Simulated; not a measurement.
# Mo(100) with 4 thermally displaced layers, 2x2: scattering by thermal displacements, part 2 of 3

Wanted: the phonon-limited resistivity of Mo at 180 K by the Landauer route.

unnamed code; plane-wave DFT, PBE, PAW files; ballistic transport by layer matching (Landauer), zero bias; PAW set soft_1.

So far. Step 2 (With 4 displaced layers): Over the solved energies the transmission per spin lies between 6.31 and 6.58, out of 6.74 channels of the lead on average (up to 6.84).

**3. With 8 displaced layers**

System of this step: Mo(100) with 8 thermally displaced layers, 2x2. The cell holds 72 atoms: 72 Mo. Cell: a = 6.294 Å, b = 6.294 Å, c = 28.323 Å, α = 90.0°, β = 90.0°, γ = 90.0°. It derives from Mo. Regions: lead, 40 atoms (40 Mo); scattering region, 32 atoms (32 Mo). The structure is stacked along c, and the current runs across the ab planes.

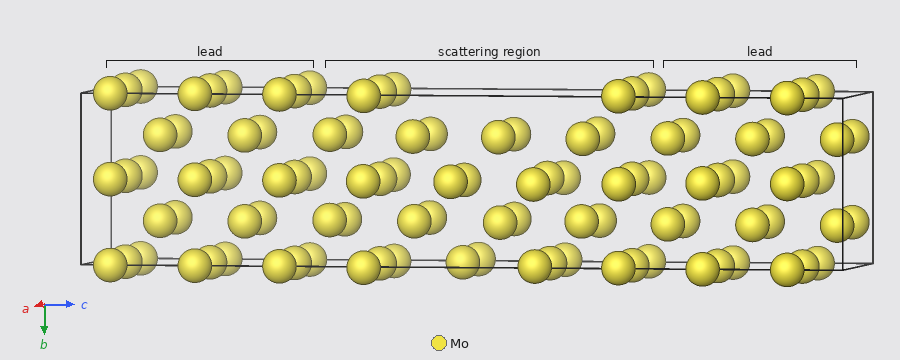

The cell of this step (molybdenum yellow). Some periodic images of atoms are drawn too.

input.yaml reads:

```yaml
crystal:
  lattice:
    - [6.294, 0.0, 0.0]
    - [0.0, 6.294, 0.0]
    - [0.0, 0.0, 28.323]
  atoms:
    - { symbol: Mo, position: [0.0, 0.0, 0.0277777778] }
    - { symbol: Mo, position: [0.0, 0.5, 0.0277777778] }
    - { symbol: Mo, position: [0.5, 0.0, 0.0277777778] }
    - { symbol: Mo, position: [0.5, 0.5, 0.0277777778] }
    - { symbol: Mo, position: [0.25, 0.25, 0.0833333333] }
    - { symbol: Mo, position: [0.25, 0.75, 0.0833333333] }
    - { symbol: Mo, position: [0.75, 0.25, 0.0833333333] }
    - { symbol: Mo, position: [0.75, 0.75, 0.0833333333] }
    - { symbol: Mo, position: [0.0, 0.0, 0.1388888889] }
    - { symbol: Mo, position: [0.0, 0.5, 0.1388888889] }
    - { symbol: Mo, position: [0.5, 0.0, 0.1388888889] }
    - { symbol: Mo, position: [0.5, 0.5, 0.1388888889] }
    - { symbol: Mo, position: [0.25, 0.25, 0.1944444444] }
    - { symbol: Mo, position: [0.25, 0.75, 0.1944444444] }
    - { symbol: Mo, position: [0.75, 0.25, 0.1944444444] }
    - { symbol: Mo, position: [0.75, 0.75, 0.1944444444] }
    - { symbol: Mo, position: [0.0, 0.0, 0.25] }
    - { symbol: Mo, position: [0.0, 0.5, 0.25] }
    - { symbol: Mo, position: [0.5, 0.0, 0.25] }
    - { symbol: Mo, position: [0.5, 0.5, 0.25] }
    - { symbol: Mo, position: [0.253321659, 0.2453505324, 0.3074934152] }
    - { symbol: Mo, position: [0.2551726612, 0.7539483026, 0.3061173523] }
    - { symbol: Mo, position: [0.7560143674, 0.2416173787, 0.3064141504] }
    - { symbol: Mo, position: [0.7537934883, 0.7388751203, 0.3060408852] }
    - { symbol: Mo, position: [0.9984240097, 0.0049183994, 0.3604970724] }
    - { symbol: Mo, position: [0.9998852038, 0.5021576861, 0.3598856388] }
    - { symbol: Mo, position: [0.5037671809, 0.9993394294, 0.3617998595] }
    - { symbol: Mo, position: [0.4967158916, 0.5068358514, 0.3619575001] }
    - { symbol: Mo, position: [0.2488796254, 0.2539771304, 0.4184284635] }
    - { symbol: Mo, position: [0.2612725025, 0.7400969261, 0.417901747] }
    - { symbol: Mo, position: [0.752926841, 0.2494093008, 0.4152588224] }
    - { symbol: Mo, position: [0.7579119336, 0.7420594355, 0.4174595531] }
    - { symbol: Mo, position: [0.0081931168, 0.9899327141, 0.471799144] }
    - { symbol: Mo, position: [0.9917606344, 0.501535919, 0.474340111] }
    - { symbol: Mo, position: [0.5127349554, 0.9888096955, 0.4714181427] }
    - { symbol: Mo, position: [0.5044276587, 0.509939552, 0.4728112951] }
    - { symbol: Mo, position: [0.245304201, 0.2518699539, 0.5277545354] }
    - { symbol: Mo, position: [0.2487177874, 0.745377713, 0.5283193695] }
    - { symbol: Mo, position: [0.7519375956, 0.2494148179, 0.527467742] }
    - { symbol: Mo, position: [0.7419135645, 0.7469403242, 0.5294650257] }
    - { symbol: Mo, position: [0.9988007493, 0.9909394744, 0.5851995826] }
    - { symbol: Mo, position: [0.0033371482, 0.513266939, 0.5834207581] }
    - { symbol: Mo, position: [0.4970963433, 0.9908894587, 0.585184752] }
    - { symbol: Mo, position: [0.5161708468, 0.4948335654, 0.5824283662] }
    - { symbol: Mo, position: [0.2537520275, 0.2447743418, 0.6385105067] }
    - { symbol: Mo, position: [0.2477983473, 0.7512080653, 0.6404200179] }
    - { symbol: Mo, position: [0.7501388792, 0.255783027, 0.6383016645] }
    - { symbol: Mo, position: [0.7520629524, 0.7365433884, 0.6368611028] }
    - { symbol: Mo, position: [0.0050089653, 0.9962859806, 0.6952554689] }
    - { symbol: Mo, position: [0.0034131647, 0.5083215696, 0.6955798482] }
    - { symbol: Mo, position: [0.5064002871, 0.9992972127, 0.6934678764] }
    - { symbol: Mo, position: [0.4953960413, 0.4969285665, 0.6928643522] }
    - { symbol: Mo, position: [0.25, 0.25, 0.75] }
    - { symbol: Mo, position: [0.25, 0.75, 0.75] }
    - { symbol: Mo, position: [0.75, 0.25, 0.75] }
    - { symbol: Mo, position: [0.75, 0.75, 0.75] }
    - { symbol: Mo, position: [0.0, 0.0, 0.8055555556] }
    - { symbol: Mo, position: [0.0, 0.5, 0.8055555556] }
    - { symbol: Mo, position: [0.5, 0.0, 0.8055555556] }
    - { symbol: Mo, position: [0.5, 0.5, 0.8055555556] }
    - { symbol: Mo, position: [0.25, 0.25, 0.8611111111] }
    - { symbol: Mo, position: [0.25, 0.75, 0.8611111111] }
    - { symbol: Mo, position: [0.75, 0.25, 0.8611111111] }
    - { symbol: Mo, position: [0.75, 0.75, 0.8611111111] }
    - { symbol: Mo, position: [0.0, 0.0, 0.9166666667] }
    - { symbol: Mo, position: [0.0, 0.5, 0.9166666667] }
    - { symbol: Mo, position: [0.5, 0.0, 0.9166666667] }
    - { symbol: Mo, position: [0.5, 0.5, 0.9166666667] }
    - { symbol: Mo, position: [0.25, 0.25, 0.9722222222] }
    - { symbol: Mo, position: [0.25, 0.75, 0.9722222222] }
    - { symbol: Mo, position: [0.75, 0.25, 0.9722222222] }
    - { symbol: Mo, position: [0.75, 0.75, 0.9722222222] }
kpoints:
  mp_grid: { grid: [4, 4, 1] }
hamiltonian:
  xc: pbe
  pseudopotentials: { kind: paw, paw: { folder: soft_1 } }
scf:
  occupations: { method: fermi_dirac, width: 0.1 }
output:
  transmission: { leads: [[0, 4]], kmesh: [8, 8], e_range: [-0.05, 0.05], de: 0.05 }
  write_potential: true
  write_density: true
  volumetric_format: npy
```

Launch:

```
dft run input.yaml --threads 4 --pin off --max-ram 15360MiB --backend cpu --events-out ev --progress --plain --runs-dir out
```

Numbers of over 12 decimals in the logs are rounded to 6 here.

The log of the run:

```text
[...]
Crystal: 72 atoms, lattice volume = 1122.000 Å³
Basis set: ecut = 420 eV, 21955 PW (Γ)
Bands: 605, of which v1, the nominal top of the filled ones, is band 504 counted from 1 (503 counted from 0)
Symmetry: 1 space group operations
[...]
k-points: 10 of 16 (time reversal used)
[...]
SCF iter   1: F=—  HF=-356879.737519 eV  |F-HF|=—  |Δ(HF+E_count)|=         —  Δρ=1.06e-1  dr2=1.27e2  ethr=3.10e-3  ⟨swp⟩=4.4  Hψ=21010  notcnv=0
[...]
SCF iter   8: F=-356835.475608 eV  HF=-356835.475608 eV  |F-HF|=1.22e-8  |Δ(HF+E_count)|=   1.13e-8  Δρ=8.86e-7  dr2=1.72e-8  ethr=9.92e-12  ⟨swp⟩=6.6  Hψ=13784  notcnv=0
SCF 1 converged in 8 iterations: F = -356835.475608 eV  dr2 = 1.72e-8
[...]
transmission: 192 of 1904 steps passed
transmission: 381 of 1904 steps passed
[...]
transmission: 1904 of 1904 steps passed
SCF converged after 8 iterations
Free energy (F): -356835.475608 eV
[...]
Internal energy: -356833.830949 eV  (E = F + TS)
E sigma→0 (E₀):  -356834.653278 eV
Entropy (-TS):   -1.644659 eV (-22.842 meV/atom)
Fermi energy:    21.106676 eV
[...]
--- Band table (eV; the first three rows and the last of 10) ---
  k-point 0: bands = [... 500 lower, 20.9308, 20.9373, 20.9511, 20.9731, 20.9785, 21.0047, 21.0192, 21.0325, ... 97 higher]
  k-point 1: bands = [... 500 lower, 21.0616, 21.0747, 21.0943, 21.1127, 21.1281, 21.1423, 21.1569, 21.1694, ... 97 higher]
  k-point 2: bands = [... 500 lower, 20.9434, 21.0028, 21.0234, 21.1058, 21.1702, 21.2595, 21.2836, 21.2993, ... 97 higher]
  k-point 9: bands = [... 500 lower, 20.3605, 20.3730, 20.4021, 20.4051, 21.4008, 21.4284, 21.4629, 21.4848, ... 97 higher]
--- Transmission ---
  basis      : 349 plane waves across, 56 finite elements along
  points     : 34, standing for a mesh of 8 x 8
[...]
channels       : 6.593750e0 a spin
[...]
slowest decay  : 0.0397 /Å at (0.3750, 0.5000)
  junction   : crystal 0 to crystal 0, 0.70 to 27.45 Å
    transmission   : 5.849158e0 a spin
[...]
```

Wall time 18 min (4 threads of Arm Neoverse V1, shared host); peak memory 8 GiB; 69 min of CPU time.

Numbers from this step:

| Property | Result |
| --- | --- |
| free energy | -356835.4756 eV |
| energy at zero smearing | -356834.6533 eV |
| Fermi energy | 21.11 eV |
| transmission per spin nearest the Fermi level | 5.849 |
| open channels per spin nearest the Fermi level | 6.594 |
| step of the lead's potential | 2.7 meV |

Per spin. The transmission, zone mean by energy, zero at the Fermi level:

| energy (eV) | transmission, zone mean |
| --- | --- |
| -0.0500 | 5.84 |
| 0.0000 | 5.85 |
| 0.0500 | 5.78 |

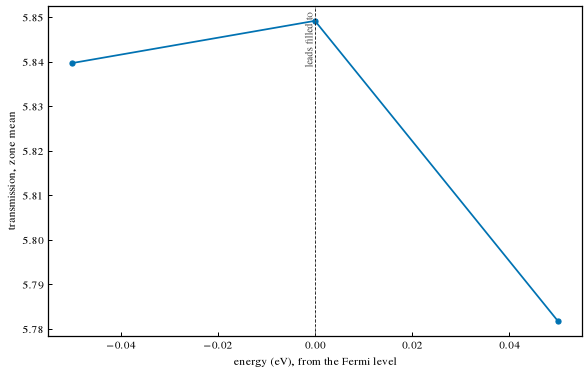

Transmission, zone mean against energy.

Over the solved energies the transmission per spin lies between 5.78 and 5.85, out of 6.59 channels of the lead on average (up to 6.66).

[end of part 2 of 3]

[Logs are printed without paths, hosts, clocks, repeated set-up lines and the standing remarks that a program may print on its own settings, such as how far it seeks lower states.]

[Hosts, paths, dates, database ids (printed as entryN), source tags and the programs' standing remarks are cut or masked in the printed files.]
